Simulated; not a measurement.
# BH2IO: interaction energy of a dimer with the counterpoise correction from a Python script

How strongly do two molecules of BH2IO bind, and how much of that is basis error? Wanted for BH2IO: the interaction energy of a dimer with the counterpoise correction. SMILES: OBI.

Computed with an electronic-structure code, driven from Python. Level of theory: PBE/def2-SVPD.

### Step 1. The system

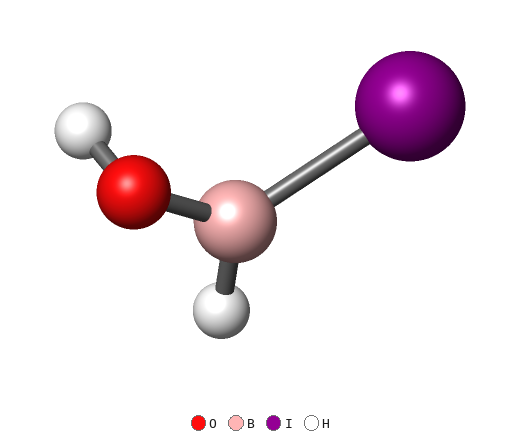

The starting structure, viewed from a chosen angle; oxygen red, boron pink, iodine purple, hydrogen white.

The script holds or builds the structure itself.

### Step 2. The code

The input, bh2io_dimer.py:

```python
"""Binding of a BH2IO dimer at a trial geometry."""

import logging
import sys

import dft as az

logging.basicConfig(stream=sys.stdout, format="%(name)s: %(message)s")
log = logging.getLogger("bh2io")
log.setLevel(logging.INFO)

FIRST = [
    ("O", (-0.8267, -0.8597, 0.1135)),
    ("B", (0.3129, 0.0182, 0.2099)),
    ("I", (0.0852, 2.2089, 0.3384)),
    ("H", (-0.9612, -0.8837, -0.876)),
    ("H", (1.3898, -0.4838, 0.2144)),
]
SECOND = [
    ("O", (1.3937, -1.1788, 3.2667)),
    ("B", (-0.017, -1.2186, 2.9716)),
    ("I", (-1.0564, -3.1105, 2.5154)),
    ("H", (1.7746, -1.0877, 2.3478)),
    ("H", (-0.6056, -0.1865, 2.9794)),
]

def energy(atoms, ghosts=()):
    molecule = az.Crystal.molecule()
    for symbol, xyz in atoms:
        molecule = molecule.atom(symbol, xyz)
    calc = (
        molecule.calculation()
        .basis(gaussian="def2-SVPD")
        .functional("pbe")
    )
    deck = calc.input()
    if ghosts:
        deck = deck.set(az.key.basis.gaussian.ghost_atoms, [{"symbol": s, "position_ang": list(xyz)} for s, xyz in ghosts])
    return az.Session.from_dict(deck).plan().execute().report["free_energy_ev"]

# ghost atoms carry the functions of the partner
both = energy(FIRST + SECOND)
alone = energy(FIRST) + energy(SECOND)
ghosted = energy(FIRST, SECOND) + energy(SECOND, FIRST)
log.info(f"dimer {both:.6f} eV")
log.info(f"interaction, uncorrected   {96.485332 * (both - alone):8.3f} kJ/mol")
log.info(f"interaction, counterpoise  {96.485332 * (both - ghosted):8.3f} kJ/mol")
log.info(f"basis-set superposition    {96.485332 * (alone - ghosted):8.3f} kJ/mol")
```

### Step 3. The run

Started as:

```sh
python bh2io_dimer.py
```

The program printed:

```text
bh2io: dimer -21704.653098 eV
bh2io: interaction, uncorrected     12.203 kJ/mol
bh2io: interaction, counterpoise    16.012 kJ/mol
bh2io: basis-set superposition       3.809 kJ/mol
```

Run time: 26 s. Hardware: 1 thread of Arm Neoverse V1, shared host; peak memory 0.33 GiB.

Lines on the test bed's own set-up are left out of the output.

### Step 4. Run by run

One row for each of the 5 runs:

```
run    system  ghost atoms  energy (eV)  SCF cycles  CPU time (s)
  1  B2H4I2O2      not set  -21704.6531          19           8.9
  2     BH2IO      not set  -10852.3898          17           1.9
  3     BH2IO      not set  -10852.3898          17           1.9
  4     BH2IO  a list of 5  -10852.4105          17           6.2
  5     BH2IO  a list of 5  -10852.4085          17           6.2
```

Totals carry meaning only in balanced differences at one level of theory.

### Step 5. Results

```
                        quantity          value
 interaction energy, uncorrected  12.203 kJ/mol
interaction energy, counterpoise  16.012 kJ/mol
                   runs compared              5
```

In words: The pair is unbound at this geometry and level. Uncorrected it is 12.203 kJ/mol, with the counterpoise correction 16.012 kJ/mol; the difference, 3.81 kJ/mol, is the superposition error. The pose is repulsive. Notes:
- The dimer is a generated trial pose of unrelaxed monomers, not a minimum, so the figure is no binding energy, and the basis set is small.
- def2 sets replace the cores of elements past krypton by effective core potentials.
- This level lacks the dispersion part of the attraction (electrostatics and induction are there), which can decide the sign where the interaction is weak.
